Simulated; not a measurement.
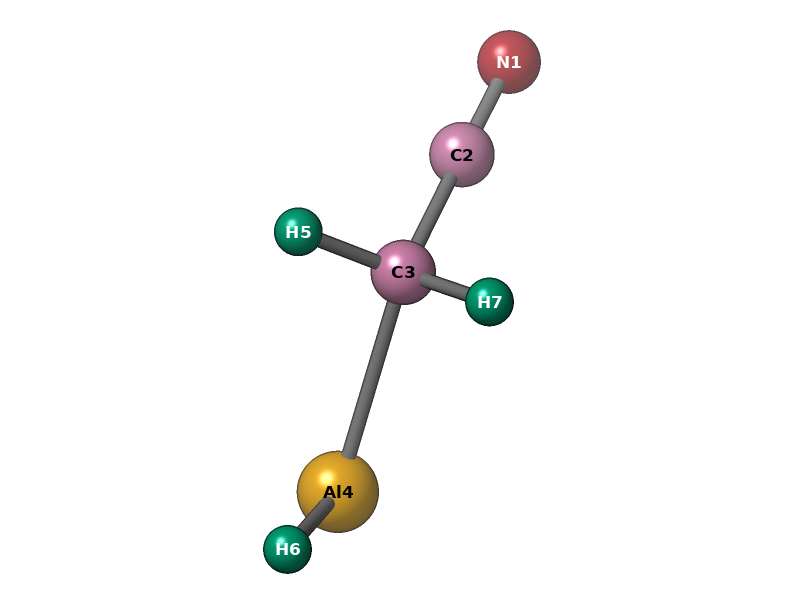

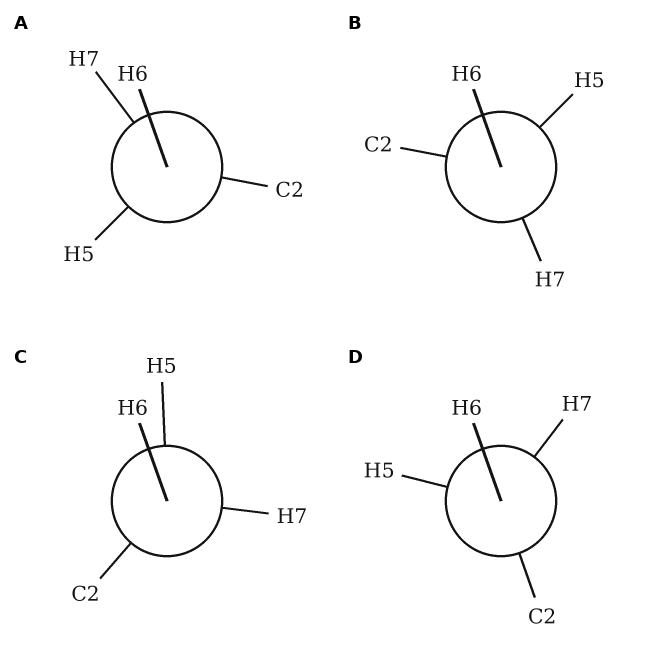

Depth is shown by fading: the farther an atom, the more it takes the colour of the background. Bonds that would overlap in a projection are set slightly apart. The species has charge −1 and is a spin singlet. The geometry was computed by an optimisation with PBE0-D4/def2-TZVPD. No frequency run is at hand to confirm it as a minimum.

Which Newman projection shows the view along Al4–C3, with Al4 in front?

Answer. D. The torsion angle H6–Al4–C3–C2 is 180°, antiperiplanar (anti).

Time and hardware: the PBE0-D4/def2-TZVPD run behind this (7 atoms in its input) took 30 s of wall time on 2 threads of Arm Neoverse V1. The host was shared, so the time is rough. The program was a development build.
